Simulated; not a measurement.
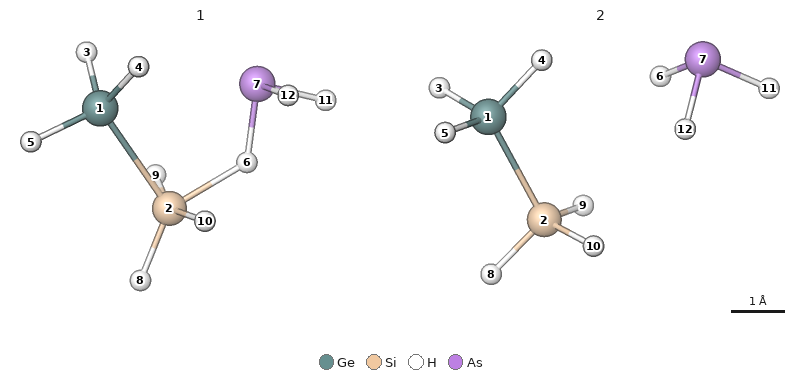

Two geometries of GeSiAsH9 (started from a transition state, displaced along its imaginary mode), drawn at one scale. One is the start of a relaxation, the other its converged end. The picture is a ball-and-stick view, seen at a tilt.

Theory: RKS PBE0-D4/def2-TZVP. Settings: force threshold 0.005 eV/Å; at most 200 steps.

### Which one is relaxed?

Structure 2 is the relaxed one. Over 33 accepted moves (36 points after the start) the energy falls by 2.315 eV. Largest force component: 1.9 eV/Å at the start, 0.0036 eV/Å at the end. The line search rejected the trial steps at points 11, 23, 29 of the run. The forces were under the threshold at step 19, but the run went on from there. The atom that moves furthest after the best rigid fit is H6 (1.75 Å). Largest moves by element: H 1.75 Å, As 1.08 Å, Si 0.55 Å, Ge 0.28 Å. Some distances before and after: Si2–H6 1.746 → 3.656 Å, Si2–As7 2.929 → 4.349 Å, Ge1–As7 3.177 → 4.288 Å, Ge1–Si2 2.524 → 2.379 Å. Bonds break: Si2–H6 (1.75 → 3.66 Å). Among the angles between lasting bonds that change: H9–Si2–H10 159.1° → 109.0°, Ge1–Si2–H9 85.9° → 110.5°, Ge1–Si2–H10 90.1° → 110.2°.

Time and hardware: the PBE0-D4/def2-TZVP run behind this (12 atoms in its input) took 81 s on 8 threads of Arm Neoverse V2. The command was `dft run in.yaml --threads 8 --pin off --events-out ev --progress --plain --max-ram 19148MiB`. The host was shared, so the time is rough. The program was a development build.
